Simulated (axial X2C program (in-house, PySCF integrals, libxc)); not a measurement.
**Relativistic diatomic calculation for IrSi⁻**

System: IrSi⁻, single determinant with Ω = 3.
Method: PBE0, two-component X2C with atomic mean-field Coulomb and Gaunt terms, Ir dyall-acv3z, Si dyall-av3z (cores contracted) (axial X2C program (in-house, PySCF integrals, libxc)).

## Input file
```
{"zs": [77, 14], "q": -1, "bas": ["dyall-acv3z", "dyall-av3z"], "levels": ["PBE0", "HF", "M06"], "cc": true, "r0": 2.38, "thr": -2.0, "nmax": 90, "npts": 10, "nst": 2, "ntry": 6}
```

The line is the task of a batch: nuclear charges, charge, bases, the levels to run, a first guess of the distance and further settings. This report covers PBE0 with spin-orbit coupling. The log is that of the reference distance 2.144 Å, started from orbitals converged before.

Launched within a batch (the task file carries these settings):
```bash
python <driver script> task.json out
```

## The program's output
```
two-component X2C + atomic mean field  PBE0
basis functions 249  fitting functions 1268  grid points 5077
iter        total energy     max residual
   1     -18120.230117810     9.65e-05
   2     -18120.230117815     1.42e-05
converged
one-electron -25385.04214404  Coulomb 7388.68856482  exact exchange -91.94905566  xc functional -281.82798473  nuclear repulsion 266.06951183  atomic mean-field constant -16.16901004
```

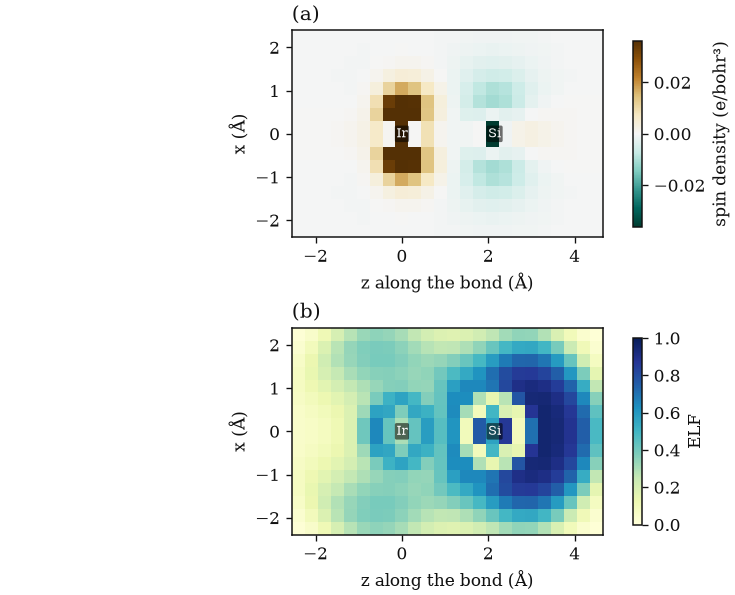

(a) spin density; (b) electron localisation function, in a plane that holds the axis, at 2.14 Å, on points 0.3 Å apart (one half computed, the other mirrored); the structure near the nuclei is finer than these points.

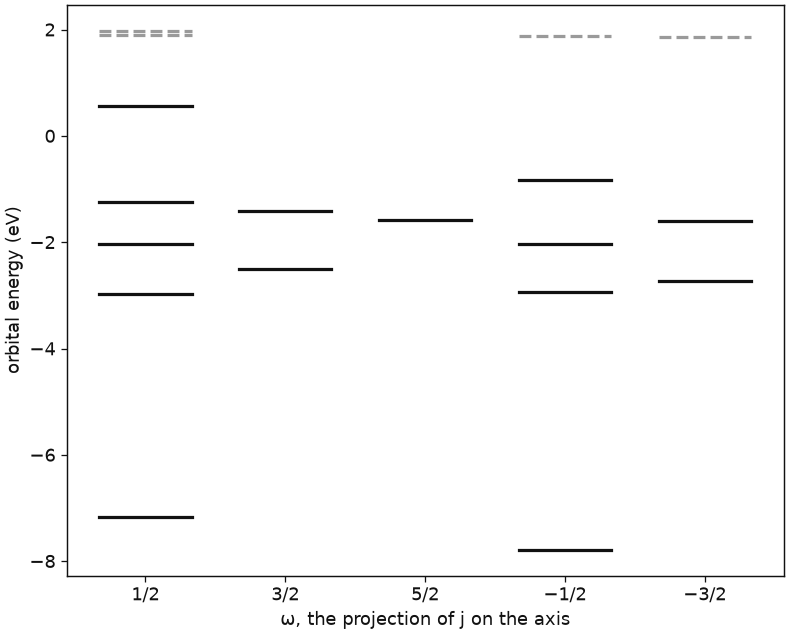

Orbital energies near the frontier at 2.14 Å, filled (solid) and empty (dashed). The highest filled spinor (1/2; 50 % Si p, 26 % Ir p) lies at 0.56 eV, the lowest empty one (−3/2; 96 % Ir p, 2 % Si p) at 1.86 eV. A filled level above zero is held only by the finite basis .

## Outcome

- outcome: not converged in a step after the SCF shown
- hardware: 1 thread of Arm Neoverse V2, 24 GiB of memory available, shared host
- wall time: 15 s
- peak memory: 0.93 GiB

## What went wrong

The SCF whose log is shown converged, but a later step did not. The run therefore gave no full result.
